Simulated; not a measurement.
# Calculations on CH9BOSi

### Relaxation

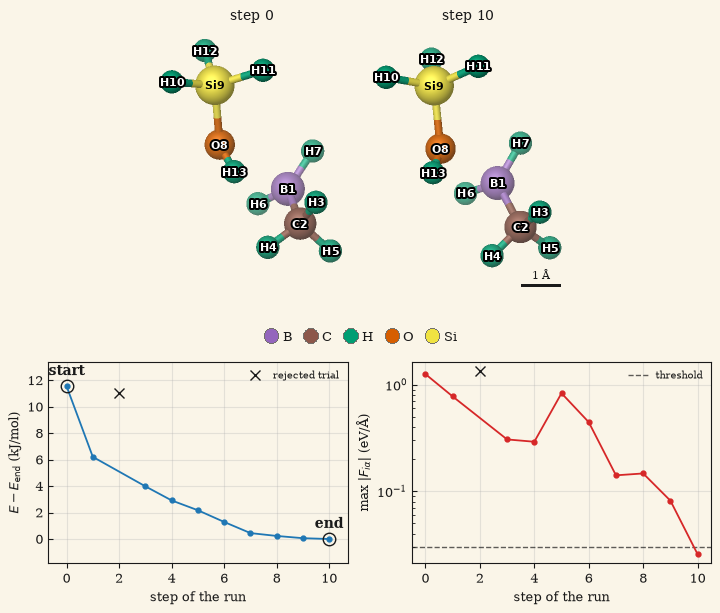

First and last geometry of a relaxation of CH$_{9}$BOSi, with the history of the run. The picture is a ball-and-stick view, seen from a free direction.

The run was meant to prepare an end point of a later path (reaction) calculation, from a guessed geometry; whether the relaxed structure still is that end point isn't judged here.

The calculation used RHF/6-31G*. Settings: no spin polarisation; force threshold 0.03 eV/Å; at most 50 steps.

Question: Read the history and describe the run.

Answer: It converged. Over 9 accepted moves (10 points after the start) the energy falls by 11.6 kJ/mol. The largest force component goes from 1.3 to 0.026 eV/Å. The line search rejected the trial step at point 2 of the run, counted from 0. The atom that moves furthest after the best rigid fit is H13 (0.54 Å). By element the largest moves are H 0.54 Å, B 0.34 Å, O 0.24 Å, C 0.16 Å, Si 0.16 Å. Among the contacts that change: B1–O8 2.607 → 2.254 Å, O8–H13 0.970 → 0.948 Å, O8–Si9 1.655 → 1.665 Å, B1–C2 1.593 → 1.586 Å. Among other motions, groups turn about O8–Si9 by about 30°. The run took 34 s on 1 thread of AMD EPYC 7R43 64-Core Processor (Zen 3), with other jobs on the host, peak memory 0.16 GiB.

Limits of the set-up: Hartree-Fock leaves out electron correlation.

### Relaxation

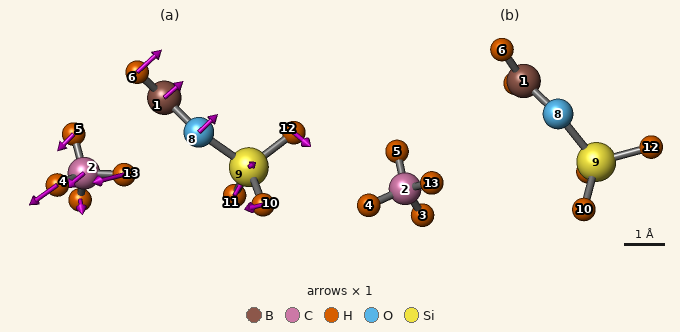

The structure of CH$_{9}$BOSi before (left) and after (right) a relaxation, at one scale. The purple arrows give the displacements, at their true length.

Style: ball-and-stick. Shown face on.

The run was meant to prepare an end point of a later path (reaction) calculation, from a guessed geometry; whether the relaxed structure still is that end point isn't judged here.

The calculation used RHF/6-31G* in the program.

Input file:
```yaml
crystal:
  periodic: [false, false, false]
  atoms:
    - { symbol: B, position_ang: [0.067903, -0.32543, -0.407099] }
    - { symbol: C, position_ang: [-0.048152, -0.160956, 2.401832] }
    - { symbol: H, position_ang: [-0.984209, -0.241811, 2.947055] }
    - { symbol: H, position_ang: [0.781577, -0.181414, 3.102582] }
    - { symbol: H, position_ang: [-0.032019, 0.781902, 1.869583] }
    - { symbol: H, position_ang: [1.068727, 0.311979, -0.379487] }
    - { symbol: H, position_ang: [-1.001027, 0.195926, -0.50211] }
    - { symbol: O, position_ang: [0.169215, -1.697252, -0.390642] }
    - { symbol: Si, position_ang: [-0.883552, -2.938971, -0.656319] }
    - { symbol: H, position_ang: [-0.233601, -4.180545, -0.213521] }
    - { symbol: H, position_ang: [-2.130714, -2.732566, 0.103244] }
    - { symbol: H, position_ang: [-1.205685, -3.034919, -2.091673] }
    - { symbol: H, position_ang: [0.049936, -1.005643, 1.715455] }
basis:
  gaussian: { orbitals: "6-31G*" }
hamiltonian:
  xc: hf
relax:
  f_tol: 0.03
  max_steps: 50
output:
  orbitals: {}
```

Command:
```bash
dft run input.yaml --threads 1 --pin off --max-ram 2048MiB --backend cpu --events-out ev --progress --plain --runs-dir out
```

What changed between the two?

Answer. The atom that moves furthest after the best rigid fit is H13 (1.05 Å). Largest moves by element: H 1.05 Å, O 0.69 Å, B 0.66 Å, C 0.65 Å, Si 0.25 Å. Among the contacts that change: B1–O8 1.376 → 1.344 Å, C2–H13 1.093 → 1.084 Å, B1–H6 1.187 → 1.191 Å. Among other motions, groups turn about O8–Si9 by about 45°. Over 23 accepted moves (27 points after the start) the energy falls by 29.1 kJ/mol. The largest force component goes from 1.1 to 0.013 eV/Å. The line search rejected the trial steps at points 4, 8, 19, 26 of the run, counted from 0. The forces were under the threshold at step 9 (counted from 0), but the run went on from there.

Limits of the set-up: the start holds two separate molecules, 2.2 Å apart at their closest, whose relative position is a soft coordinate and is computed without a dispersion correction; Hartree-Fock leaves out electron correlation.

### Path

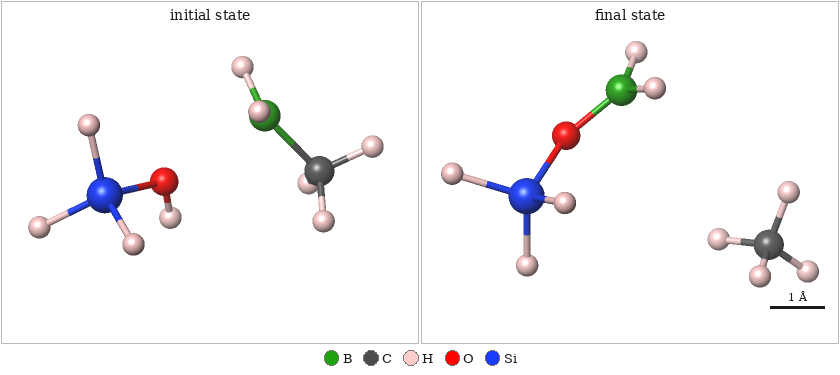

The two relaxed end points of a path for CH₉BOSi, made up at the start of CH₅B and SiH$_{4}$O. The picture is a ball-and-stick view, seen from a free direction.

The calculation used an electronic-structure code, RHF/6-31G*.

Settings: 9 movable images; climbing image; force threshold 0.05 eV/Å; iteration limit 50.

Start:
```xyz
13

B     0.0347    0.1405    0.3478
C    -0.0246    0.4157    1.9090
H    -0.9261    0.0406    2.3863
H     0.8407    0.0422    2.4520
H    -0.0283    1.4987    2.0484
H     1.0737    0.2054   -0.2323
H    -0.9678    0.1896   -0.3013
O     0.0212   -2.1128    0.4183
Si   -0.9664   -3.0889   -0.4998
H    -0.4948   -4.4834   -0.3984
H    -2.3585   -3.0278   -0.0219
H    -0.8794   -2.6117   -1.8827
H     0.2941   -2.4175    1.2735
```

End:
```xyz
13

B    -0.0220   -0.4105   -1.0903
C     0.1652   -0.0803    2.9840
H    -0.8070   -0.5239    3.1665
H     0.6389    0.1516    3.9306
H     0.0451    0.8307    2.4091
H     0.9823    0.1970   -1.2933
H    -1.0620    0.1570   -0.9279
O     0.0326   -1.7522   -1.0491
Si   -1.0513   -2.9765   -0.8161
H    -0.5922   -3.8028    0.3105
H    -2.3865   -2.4258   -0.5210
H    -1.1101   -3.7956   -2.0369
H     0.7854   -0.7782    2.4327
```

Question: Predict the minimum-energy path and its barrier.

Answer: Forward barrier 170.4 kJ/mol, backward barrier 323.7 kJ/mol, with image 3 at the top; the reaction energy is −153.3 kJ/mol. Breaking: B1–C2 (1.59 → 1.79 at the top → 4.09 Å), O8–H13 (0.95 → 1.20 at the top → 3.69 Å). Forming: B1–O8 (2.25 → 1.59 at the top → 1.34 Å), C2–H13 (2.92 → 1.41 at the top → 1.08 Å). The band converged in 37 iterations. The largest component of the band force went from 7.3 to 0.017 eV/Å. The climbing image converged on the top of the path. Its vibrational analysis gives one imaginary mode (1980i cm⁻¹), as a transition state must have.

Energies of the converged images:

| image | path (Å) | E (kJ/mol) |
| --- | --- | --- |
| 0 | 0.00 | 0.0 |
| 1 | 0.60 | 3.0 |
| 2 | 1.20 | 43.9 |
| 3 | 1.81 | 170.4 |
| 4 | 2.59 | -52.5 |
| 5 | 3.38 | -130.6 |
| 6 | 4.17 | -148.9 |
| 7 | 4.96 | -151.8 |
| 8 | 5.74 | -152.6 |
| 9 | 6.53 | -153.2 |
| 10 | 7.32 | -153.3 |

The geometry at the top of the path:

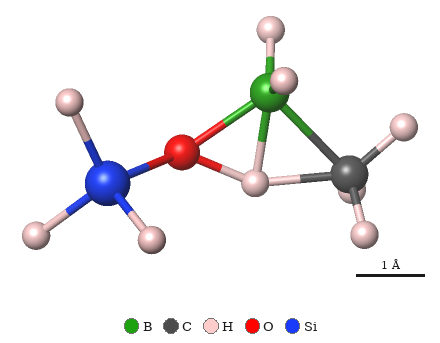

Limits of the set-up: the start holds two separate molecules, 2.3 Å apart at their closest, whose relative position is a soft coordinate and is computed without a dispersion correction; Hartree-Fock leaves out electron correlation.
